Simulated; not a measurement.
# Si on Cu(100): change of the work function

Aim: the work function of Cu(100) at several coverages of Si (hollow site), and the dipole that each adsorbate carries.

Calculated with an electronic-structure code; plane-wave DFT, RPBE, built-in PAW, in the first sound run; inputs show where later runs differ.

## 1. Set-up

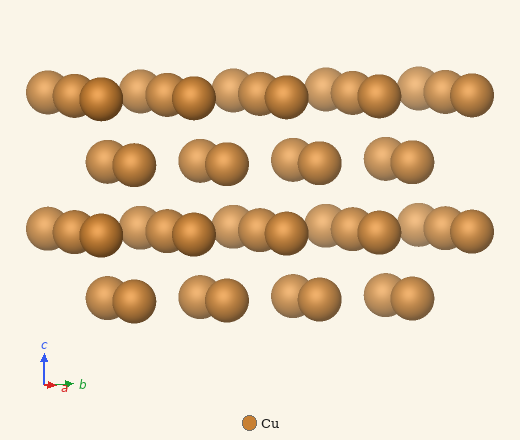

The starting structure, seen from the side, with the c axis up (copper orange). 2×4×1 cells are drawn. Some periodic images of atoms are drawn too.

The cell holds 4 atoms: 4 Cu. Cell: a = 2.553 Å, b = 2.553 Å, c = 23.415 Å, α = 90.0°, β = 90.0°, γ = 90.0°. Vacuum lies along c.

## 2. The clean slab

The bare slab comes first, as the zero from which every change is counted. The two lowest layers are held at bulk places and the upper ones relax. The dipole correction removes the false field that a one-sided slab makes across the periodic vacuum, so each face gets a flat vacuum level of its own.

Contents of input.yaml:

```yaml
crystal:
  lattice:
    - [2.5526554801, 0.0, 0.0]
    - [0.0, 2.5526554801, 0.0]
    - [0.0, 0.0, 23.415]
  atoms:
    - { symbol: Cu, position: [0.5, 0.5, 0.3843689942] }
    - { symbol: Cu, position: [0.0, 0.0, 0.4614563314] }
    - { symbol: Cu, position: [0.5, 0.5, 0.5385436686] }
    - { symbol: Cu, position: [0.0, 0.0, 0.6156310058] }
kpoints:
  mp_grid: { grid: [12, 12, 1] }
hamiltonian:
  xc: rpbe
scf:
  occupations: { method: fermi_dirac, width: 0.1 }
  convergence: { dr2_threshold: 1.0e-08 }
efield:
  axis: 3
  dipole_correction: true
  ramp_position: 0.97
  ramp_width: 0.06
relax:
  f_tol: 0.02
  max_steps: 60
  constraints: [{ sites: [0, 1] }]
output:
  write_potential: true
  write_density: true
  volumetric_format: npy
```

The run is started by

```sh
> dft run input.yaml --threads 4 --pin off --max-ram 12288MiB --backend cpu --events-out ev --progress --plain --runs-dir out
```

Numbers of over 12 decimals in the logs are rounded to 6 here.

The log of the run:

```text
Engine: dft, x86_64-unknown-linux-gnu
Pseudopotentials: kind: paw
Pseudopotential: Cu, paw, valence charge 19, recommended cutoff 420 eV (normal), Cu.paw
Functional definition: RPBE
  parameter kappa = 0.804
  parameter beta = 0.066725
  exchange = rpbe_x(kappa = kappa, mu = beta*pi^2/3)
  correlation = pbe_c(beta = beta)
Crystal: 4 atoms, lattice volume = 152.573 Å³
Basis set: ecut = 420 eV, 3011 PW (Γ), exchange–correlation on 36×36×320 points (8 copies of the dense FFT grid, shifted against one another)
Bands: 46, of which v1, the nominal top of the filled ones, is band 38 counted from 1 (37 counted from 0)
Symmetry: 8 space group operations
k-points: 28 of 144
Non-local potential: Cu, projectors of the file, l = 0: 3, l = 1: 2, l = 2: 3, l = 3: 1
PAW form: soft (Blöchl's): semilocal exchange-correlation on the pseudo side does not see the compensation charge
PAW frozen core: Cu, regenerated for the run's functional, and the local potential with it (the file was generated under x = pbe(κ = 0.804, μ = 0.219515), c = pbe(β = 0.066725))
PAW one-centre angular grid: Cu, 590 points (default); XC on 64 Gauss nodes
Initial density: superposition of atomic densities (neutral atoms: chi_scale 0, normalization atom), corrected by the library's trained network
Initial wavefunctions: pseudopotential atomic-orbital guess
Functional: x = rpbe, c = pbe(β = 0.066725)
SCF iter   1: F=—  HF=-26520.417907 eV  |F-HF|=—  |Δ(HF+E_count)|=         —  Δρ=5.85e-3  dr2=2.99e-2  ethr=1.77e-3  p=0.000 e·Å  D=5.79e-14 V/Å  ΔV_dip=-0.00 eV  dr2_dipole=1.22e-8  V_vac-E_F(+/−)=4.37/4.37 eV  ⟨swp⟩=8.7  Hψ=5661  notcnv=0  defer=6
efield: sawtooth ramp at fractional position 0.9700 (set: `efield.ramp_position`, or a place that a band, a saddle search or an elastic batch's reference lends), width 0.0600; the density the first Hamiltonian is built on has a dipole p = 0.000 e·Å; the dipole correction subtracts the counter field D = 5.79e-14 V/Å, which shifts the + side's vacuum level by -0.00 eV against the − side's; the planar-averaged density in the ramp window peaks in size at 3.2e-5 e/Å³
preconditioner: auto → LDOS  [metal: Δε(μ)=0.081 eV  Ē_g=8.071 eV  σ=0.100 eV  W_gap=0.20  n_scr=18 (ndim 8)  ℏωp=19.9 eV  f_vac=0.639  D(μ)=1.26/eV (n_scr^D=8)  β→1.0]
SCF iter   2: F=—  HF=-26520.485290 eV  |F-HF|=—  |Δ(HF+E_count)|=   6.74e-2  Δρ=1.84e-2  dr2=2.86e-1  ethr=3.94e-5  p=-0.000 e·Å  D=-9.27e-6 V/Å  ΔV_dip=0.00 eV  dr2_dipole=2.18e-6  V_vac-E_F(+/−)=4.32/4.32 eV  ⟨swp⟩=3.0  Hψ=3215  notcnv=0  defer=52
SCF iter   3: F=—  HF=-26520.418225 eV  |F-HF|=—  |Δ(HF+E_count)|=   6.71e-2  Δρ=9.19e-4  dr2=9.05e-4  ethr=3.94e-5  p=-0.000 e·Å  D=-1.09e-4 V/Å  ΔV_dip=0.00 eV  dr2_dipole=1.02e-7  V_vac-E_F(+/−)=4.42/4.42 eV  ⟨swp⟩=2.2  Hψ=2487  notcnv=0  defer=52
SCF iter   4: F=—  HF=-26520.418072 eV  |F-HF|=—  |Δ(HF+E_count)|=   1.53e-4  Δρ=9.51e-4  dr2=8.95e-4  ethr=1.19e-6  p=0.000 e·Å  D=1.80e-4 V/Å  ΔV_dip=-0.00 eV  dr2_dipole=1.32e-6  V_vac-E_F(+/−)=4.40/4.40 eV  ⟨swp⟩=2.8  Hψ=2712  notcnv=0  defer=52
SCF iter   5: F=—  HF=-26520.417916 eV  |F-HF|=—  |Δ(HF+E_count)|=   1.56e-4  Δρ=2.16e-4  dr2=7.69e-5  ethr=1.18e-6  p=-0.000 e·Å  D=-1.12e-5 V/Å  ΔV_dip=0.00 eV  dr2_dipole=2.80e-8  V_vac-E_F(+/−)=4.40/4.40 eV  ⟨swp⟩=2.0  Hψ=1807  notcnv=0  defer=52
SCF iter   6: F=—  HF=-26520.417913 eV  |F-HF|=—  |Δ(HF+E_count)|=   2.57e-6  Δρ=9.02e-5  dr2=1.05e-5  ethr=1.01e-7  p=-0.000 e·Å  D=-2.96e-6 V/Å  ΔV_dip=0.00 eV  dr2_dipole=2.29e-8  V_vac-E_F(+/−)=4.41/4.41 eV  ⟨swp⟩=2.1  Hψ=1770  notcnv=0  defer=52
SCF iter   7: F=—  HF=-26520.417926 eV  |F-HF|=—  |Δ(HF+E_count)|=   1.23e-5  Δρ=5.09e-5  dr2=2.50e-6  ethr=1.39e-8  p=-0.000 e·Å  D=-6.40e-6 V/Å  ΔV_dip=0.00 eV  dr2_dipole=3.18e-8  V_vac-E_F(+/−)=4.41/4.41 eV  ⟨swp⟩=2.0  Hψ=1834  notcnv=0  defer=52
SCF iter   8: F=—  HF=-26520.417932 eV  |F-HF|=—  |Δ(HF+E_count)|=   5.71e-6  Δρ=8.47e-6  dr2=7.83e-8  ethr=3.29e-9  p=0.000 e·Å  D=9.42e-8 V/Å  ΔV_dip=-0.00 eV  dr2_dipole=2.95e-10  V_vac-E_F(+/−)=4.41/4.41 eV  ⟨swp⟩=2.0  Hψ=1830  notcnv=0  defer=51
SCF iter   9: F=—  HF=-26520.417932 eV  |F-HF|=—  |Δ(HF+E_count)|=   5.39e-7  Δρ=6.56e-6  dr2=4.02e-8  ethr=1.03e-10  p=-0.000 e·Å  D=-1.42e-6 V/Å  ΔV_dip=0.00 eV  dr2_dipole=6.13e-10  V_vac-E_F(+/−)=4.41/4.41 eV  ⟨swp⟩=3.2  Hψ=2365  notcnv=0  defer=48
SCF iter  10: F=-26520.417932 eV  HF=-26520.417932 eV  |F-HF|=1.08e-7  |Δ(HF+E_count)|=   1.61e-7  Δρ=2.69e-6  dr2=7.11e-9  ethr=1.32e-11  p=0.000 e·Å  D=4.03e-7 V/Å  ΔV_dip=-0.00 eV  dr2_dipole=1.79e-11  V_vac-E_F(+/−)=4.41/4.41 eV  ⟨swp⟩=7.8  Hψ=8776  notcnv=0
SCF 1 converged in 10 iterations: F = -26520.417932 eV  dr2 = 7.11e-9
  greatest PAW one-centre occupation: 1.000 electrons in one spin orbital (limit 2), on the Cu atom at site 3 (counted from 0), in its partial waves of l = 0
relax step   1: F+E_penalty+E_count = -26520.41793234 eV  Δ(F+E_penalty+E_count) = +0.000e0 eV  max|allowed force component| = 2.186e-1 eV/Å  Δτ_max = 0.0000 Å  (10 SCF iters, accepted)
Initial density: handed on by an earlier stage of this run
Initial wavefunctions: those handed on with the density
iter 1 solved again at ethr=9.63e-6 eV; its pass at ethr=3.10e-3 eV (dr2=7.32e-3 eV) is discarded
SCF iter   1: F=—  HF=-26520.429996 eV  |F-HF|=—  |Δ(HF+E_count)|=         —  Δρ=2.89e-3  dr2=7.24e-3  ethr=9.63e-6  p=0.000 e·Å  D=1.81e-6 V/Å  ΔV_dip=-0.00 eV  dr2_dipole=5.27e-5  V_vac-E_F(+/−)=4.41/4.41 eV  ⟨swp⟩=2.6  Hψ=4526  notcnv=0  defer=52
efield: sawtooth ramp at fractional position 0.9700 (set: `efield.ramp_position`, or a place that a band, a saddle search or an elastic batch's reference lends), width 0.0600; the density the first Hamiltonian is built on has a dipole p = 0.000 e·Å; the dipole correction subtracts the counter field D = 1.81e-6 V/Å, which shifts the + side's vacuum level by -0.00 eV against the − side's; the planar-averaged density in the ramp window peaks in size at 1.8e-5 e/Å³
preconditioner: auto → LDOS  [metal: Δε(μ)=0.068 eV  Ē_g=8.048 eV  σ=0.100 eV  W_gap=0.17  n_scr=18 (ndim 8)  ℏωp=19.9 eV  f_vac=0.636  D(μ)=1.30/eV (n_scr^D=8)  β→1.0]
SCF iter   2: F=—  HF=-26520.427839 eV  |F-HF|=—  |Δ(HF+E_count)|=   2.16e-3  Δρ=2.10e-3  dr2=5.88e-3  ethr=9.52e-6  p=0.001 e·Å  D=1.44e-3 V/Å  ΔV_dip=-0.03 eV  dr2_dipole=4.05e-4  V_vac-E_F(+/−)=4.37/4.41 eV  ⟨swp⟩=2.0  Hψ=2336  notcnv=0  defer=52
[...]
SCF iter   8: F=—  HF=-26520.426738 eV  |F-HF|=—  |Δ(HF+E_count)|=   3.82e-7  Δρ=1.10e-5  dr2=1.23e-7  ethr=3.79e-10  p=-0.000 e·Å  D=-1.70e-4 V/Å  ΔV_dip=0.00 eV  dr2_dipole=1.57e-9  V_vac-E_F(+/−)=4.41/4.41 eV  ⟨swp⟩=2.1  Hψ=2035  notcnv=0  defer=52
SCF iter   9: F=—  HF=-26520.426738 eV  |F-HF|=—  |Δ(HF+E_count)|=   3.00e-8  Δρ=2.75e-6  dr2=1.01e-8  ethr=1.32e-11  p=-0.000 e·Å  D=-1.73e-4 V/Å  ΔV_dip=0.00 eV  dr2_dipole=3.91e-10  V_vac-E_F(+/−)=4.41/4.41 eV  ⟨swp⟩=8.1  Hψ=9246  notcnv=0
SCF iter  10: F=-26520.426738 eV  HF=-26520.426738 eV  |F-HF|=6.19e-9  |Δ(HF+E_count)|=   4.44e-8  Δρ=1.98e-6  dr2=4.29e-9  ethr=1.32e-11  p=-0.000 e·Å  D=-1.75e-4 V/Å  ΔV_dip=0.00 eV  dr2_dipole=2.14e-10  V_vac-E_F(+/−)=4.41/4.41 eV  ⟨swp⟩=9.0  Hψ=8038  notcnv=0
SCF 2 converged in 10 iterations: F = -26520.426738 eV  dr2 = 4.29e-9
relax step   2: F+E_penalty+E_count = -26520.42673845 eV  Δ(F+E_penalty+E_count) = -8.806e-3 eV  max|allowed force component| = 1.306e-1 eV/Å  Δτ_max = 0.0411 Å  (10 SCF iters, accepted)
SCF iter   1: F=—  HF=-26520.439156 eV  |F-HF|=—  |Δ(HF+E_count)|=         —  Δρ=4.35e-3  dr2=1.64e-2  ethr=2.17e-4  p=-0.000 e·Å  D=-1.76e-4 V/Å  ΔV_dip=0.00 eV  dr2_dipole=1.08e-4  V_vac-E_F(+/−)=4.40/4.40 eV  ⟨swp⟩=4.6  Hψ=3336  notcnv=0  defer=51
efield: sawtooth ramp at fractional position 0.9700 (set: `efield.ramp_position`, or a place that a band, a saddle search or an elastic batch's reference lends), width 0.0600; the density the first Hamiltonian is built on has a dipole p = -0.000 e·Å; the dipole correction subtracts the counter field D = -1.76e-4 V/Å, which shifts the + side's vacuum level by +0.00 eV against the − side's; the planar-averaged density in the ramp window peaks in size at 4.3e-6 e/Å³
preconditioner: auto → LDOS  [metal: Δε(μ)=0.015 eV  Ē_g=7.999 eV  σ=0.100 eV  W_gap=0.04  n_scr=18 (ndim 8)  ℏωp=19.9 eV  f_vac=0.635  D(μ)=1.33/eV (n_scr^D=8)  β→1.0]
SCF iter   2: F=—  HF=-26520.435458 eV  |F-HF|=—  |Δ(HF+E_count)|=   3.70e-3  Δρ=3.89e-3  dr2=2.05e-2  ethr=2.16e-5  p=0.002 e·Å  D=2.94e-3 V/Å  ΔV_dip=-0.07 eV  dr2_dipole=2.76e-3  V_vac-E_F(+/−)=4.35/4.42 eV  ⟨swp⟩=2.0  Hψ=2642  notcnv=0  defer=53
SCF iter   3: F=—  HF=-26520.436913 eV  |F-HF|=—  |Δ(HF+E_count)|=   1.46e-3  Δρ=5.19e-3  dr2=2.49e-2  ethr=2.16e-5  p=-0.001 e·Å  D=-1.24e-3 V/Å  ΔV_dip=0.03 eV  dr2_dipole=4.19e-4  V_vac-E_F(+/−)=4.45/4.42 eV  ⟨swp⟩=2.1  Hψ=2417  notcnv=0  defer=53
SCF iter   4: F=—  HF=-26520.433260 eV  |F-HF|=—  |Δ(HF+E_count)|=   3.65e-3  Δρ=2.69e-3  dr2=6.60e-3  ethr=2.16e-5  p=-0.001 e·Å  D=-9.17e-4 V/Å  ΔV_dip=0.02 eV  dr2_dipole=1.06e-4  V_vac-E_F(+/−)=4.43/4.41 eV  ⟨swp⟩=2.1  Hψ=1553  notcnv=0  defer=53
SCF iter   5: F=—  HF=-26520.432006 eV  |F-HF|=—  |Δ(HF+E_count)|=   1.25e-3  Δρ=7.45e-4  dr2=5.30e-4  ethr=8.68e-6  p=-0.000 e·Å  D=-3.27e-4 V/Å  ΔV_dip=0.01 eV  dr2_dipole=2.53e-5  V_vac-E_F(+/−)=4.41/4.41 eV  ⟨swp⟩=2.0  Hψ=1782  notcnv=0  defer=53
SCF iter   6: F=—  HF=-26520.431882 eV  |F-HF|=—  |Δ(HF+E_count)|=   1.24e-4  Δρ=1.00e-4  dr2=1.96e-5  ethr=6.98e-7  p=-0.000 e·Å  D=-3.34e-4 V/Å  ΔV_dip=0.01 eV  dr2_dipole=4.80e-6  V_vac-E_F(+/−)=4.41/4.41 eV  ⟨swp⟩=2.0  Hψ=1851  notcnv=0  defer=53
SCF iter   7: F=—  HF=-26520.431883 eV  |F-HF|=—  |Δ(HF+E_count)|=   1.27e-6  Δρ=2.18e-5  dr2=6.29e-7  ethr=2.58e-8  p=-0.000 e·Å  D=-4.03e-4 V/Å  ΔV_dip=0.01 eV  dr2_dipole=5.17e-9  V_vac-E_F(+/−)=4.41/4.40 eV  ⟨swp⟩=2.0  Hψ=2167  notcnv=0  defer=53
SCF iter   8: F=—  HF=-26520.431891 eV  |F-HF|=—  |Δ(HF+E_count)|=   7.74e-6  Δρ=1.17e-5  dr2=1.59e-7  ethr=8.28e-10  p=-0.000 e·Å  D=-4.22e-4 V/Å  ΔV_dip=0.01 eV  dr2_dipole=2.85e-9  V_vac-E_F(+/−)=4.41/4.40 eV  ⟨swp⟩=2.1  Hψ=1879  notcnv=0  defer=53
SCF iter   9: F=—  HF=-26520.431891 eV  |F-HF|=—  |Δ(HF+E_count)|=   2.28e-7  Δρ=7.42e-6  dr2=5.59e-8  ethr=2.10e-10  p=-0.000 e·Å  D=-4.40e-4 V/Å  ΔV_dip=0.01 eV  dr2_dipole=7.10e-10  V_vac-E_F(+/−)=4.41/4.40 eV  ⟨swp⟩=2.0  Hψ=1851  notcnv=0  defer=53
SCF iter  10: F=-26520.431891 eV  HF=-26520.431891 eV  |F-HF|=2.03e-8  |Δ(HF+E_count)|=   4.26e-9  Δρ=2.64e-6  dr2=8.99e-9  ethr=1.32e-11  p=-0.000 e·Å  D=-4.45e-4 V/Å  ΔV_dip=0.01 eV  dr2_dipole=1.38e-9  V_vac-E_F(+/−)=4.41/4.40 eV  ⟨swp⟩=7.7  Hψ=8927  notcnv=0
SCF 3 converged in 10 iterations: F = -26520.431891 eV  dr2 = 8.99e-9
relax step   3: F+E_penalty+E_count = -26520.43189142 eV  Δ(F+E_penalty+E_count) = -5.153e-3 eV  max|allowed force component| = 1.052e-2 eV/Å  Δτ_max = 0.0616 Å  (10 SCF iters, accepted)
NSCF: frozen V_eff on 28 k-points
the band table was solved once a step of the walk had ended and its energy, with any forces and stress, was formed, with the checks that follow a solve (7057 applications of the Hamiltonian). They found nothing against the state; the energy, forces and stress were not computed again (output.eigenvalues in the input reference)
WARN: The input density's exchange-correlation potential varies sharply where the density is thin. Do not read a vacuum level from v_tot or v_xc, or from such a field of the output density. On a cell that repeats whose density bears no net charge and no dipole along the vacuum's axis use v_es (v_loc + v_h of the components); under efield.dipole_correction with no amplitude use v_es + v_field, which holds any external [...]
SCF converged after 10 iterations
Free energy (F): -26520.431891 eV
Harris-Foulkes:  -26520.431891 eV  (|F-HF|=2.03e-8)
Internal energy: -26520.386682 eV  (E = F + TS)
E sigma→0 (E₀):  -26520.409287 eV
Entropy (-TS):   -0.045209 eV (-11.302 meV/atom)
Fermi energy:    2.244457 eV
Dipole field:    D = -0.000502 V/Å  (p = -0.000423 e·Å, saw-weighted, corrected)
Work function:   Φ+ = 4.4141 eV   Φ− = 4.4024 eV
Levels:          The Fermi level and band energies are counted from a zero that moves with the ramp; work functions are not
--- Per-component energies (eV) ---
  E_band       = -2524.095023
  E_kinetic    = 1196.832722
  E_local      = -166507.467848  (includes V_loc(G=0)·N_el)
  E_nonlocal   = 1567.173866
  E_hartree    = 81749.081532
  E_xc         = -354.866504
  E_vxc        = -456.788045  (∫ρ·V_xc dr)
  E_paw        = -6681.690466  (= ΣΔE_a)
  E_vpaw       = -1822.024049  (= ΣTr[D̂ρ^β])
  E_aug_tail   = 0.001226  (compensation charges beyond the density's cutoff)
  E_efield     = 0.000000  (sawtooth field / dipole correction)
  E_vefield    = 0.001732  (∫n·V_field dr)
  E_ewald      = 62510.717835
  E_core_change = -0.169045  (= ΣΔE_core)
  E_smearing   = -0.045209  (= −TS)
  E_closure    = -0.000000  (closes the sum)
  Σ components = -26520.431891   (vs F -26520.431891, Δ=0.00e0)
--- Forces (eV/Å), atoms counted from 1 ---
  atom   1  Cu     0.00000000     0.00000000    -0.08787400
  atom   2  Cu     0.00000000     0.00000000     0.07664847
  atom   3  Cu     0.00000000     0.00000000     0.01052106
  atom   4  Cu    -0.00000000     0.00000000     0.00069965
  max |Σ_I F_I| component: 4.82e-6 eV/Å
--- Band table (eV; the first three rows and the last of 28) ---
  k-point 0: bands = [... 34 lower, 0.5778, 0.7914, 0.8080, 0.8080, 0.8162, 1.7362, 3.2463, 6.3604, ... 4 higher]
  k-point 1: bands = [... 34 lower, 0.6419, 0.6678, 0.7219, 0.7740, 0.8390, 2.0198, 3.5836, 6.5141, ... 4 higher]
  k-point 2: bands = [... 34 lower, 0.6360, 0.6597, 0.7188, 0.7756, 0.8318, 2.6467, 4.4014, 6.9738, ... 4 higher]
  k-point 27: bands = [... 34 lower, 1.1797, 1.1952, 4.8223, 4.8223, 6.9071, 6.9071, 9.7054, 9.7093, ... 4 higher]
--- Relaxed structure (3 steps of the walk, 3 accepted, 0 SCFs on fresh bases) ---
  F+E_penalty+E_count = -26520.43189142 eV   max|allowed force component| = 1.052e-2 eV/Å
  atoms:
    - { symbol: Cu, position: [0.5, 0.5, 0.384369] }
    - { symbol: Cu, position: [0.0, 0.0, 0.461456] }
    - { symbol: Cu, position: [0.5, 0.5, 0.541911] }
    - { symbol: Cu, position: [0, 0.0, 0.620016] }
```

Wall time 30 s (4 threads of Intel Xeon Platinum 8259CL at 2.50GHz (Skylake/Cascade Lake), shared host); peak memory 0.59 GiB; 1.7 min of CPU time.

Step by step:

```tsv
step	energy less that of the first step (eV)	largest force component (eV/Å)
1	0.0000	0.2186
2	-0.0088	0.1306
3	-0.0140	0.0105
```

Forces are held to the 8 operations that the run works with; a distortion that breaks them can't arise in this run.

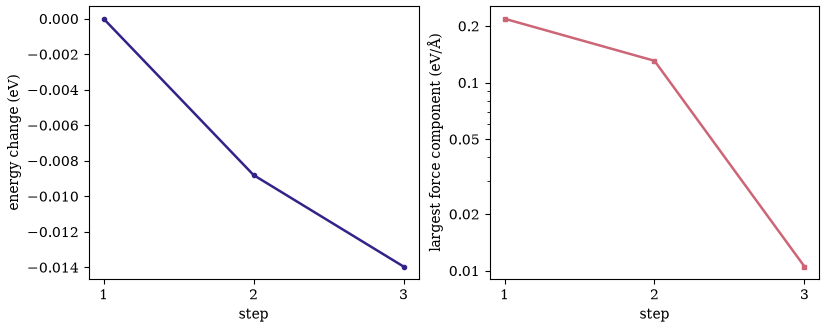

Energy and largest force along the relaxation.

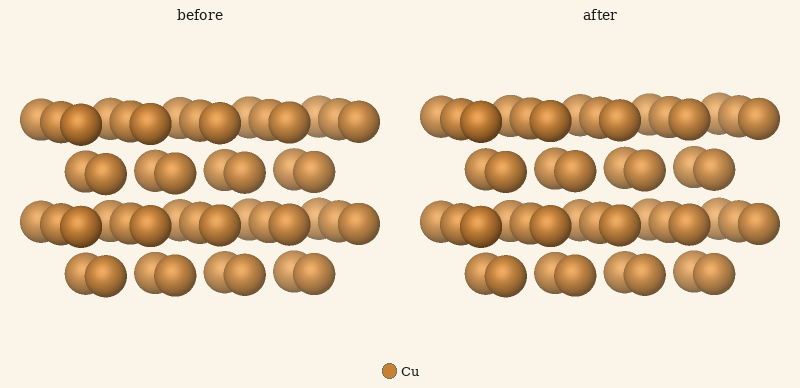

Before and after, at one scale.

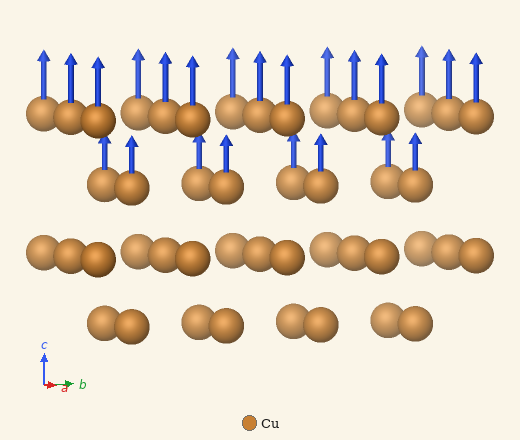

Displacements in the relaxation, exaggerated; the longest in the cell stands for 0.10 Å. 2×4×1 cells are drawn. Some periodic images of atoms are drawn too.

The atoms that moved most (Å):

```tsv
atom	dx	dy	dz	length
Cu4	0.000	0.000	0.103	0.103
Cu3	0.000	0.000	0.079	0.079
```

The relaxed structure:

```xyz
4
Lattice="2.5527 0.0000 0.0000 0.0000 2.5527 0.0000 0.0000 0.0000 23.4150" Properties=species:S:1:pos:R:3
Cu    1.2763    1.2763    9.0000
Cu    0.0000    0.0000   10.8050
Cu    1.2763    1.2763   12.6889
Cu    0.0000    0.0000   14.5177
```

Numbers from this step:

| Item | Value |
| --- | --- |
| energy at zero smearing | -26520.4093 eV |
| work function, upper face | 4.414 eV |
| dipole along the normal | -4.23e-4 e·Å |

Running mean over 1.805 Å of the planar mean; the ramp of the sawtooth is left out. Table of electron's electrostatic potential energy less the Fermi level by z:

```tsv
z (Å)	electron's electrostatic potential energy less the Fermi level (eV)
3	4.40
4	4.40
5	4.40
6	4.36
7	3.91
8	-1.59
9	-8.40
10	-8.80
11	-8.68
12	-8.19
13	-8.73
14	-8.55
15	-6.41
16	2.42
17	4.26
18	4.40
19	4.41
20	4.41
```

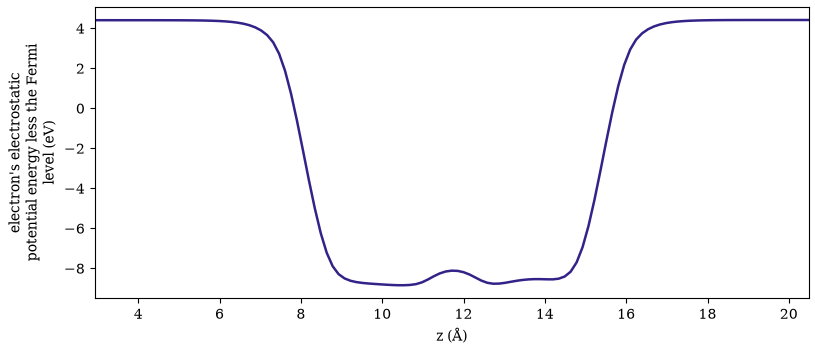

Electron's electrostatic potential energy less the Fermi level against z.

The relaxation took 3 steps and lowered the energy by 0.014 eV; the largest force on the free atoms ends at 0.011 eV/Å.

The work function of the upper face is 4.41 eV.

(Continued in part 2 of 5.)

[Logs are printed without paths, hosts, clocks, repeated set-up lines and the standing remarks that a program may print on its own settings, such as how far it seeks lower states.]

[Hosts, paths, dates, database ids (printed as entryN), source tags and the programs' standing remarks are cut or masked in the printed files.]

[Maps of the electrostatic potential energy from the program leave out the sawtooth potential of an applied field or a dipole correction, so their vacuum need not be flat; planar profiles and work functions include it.]
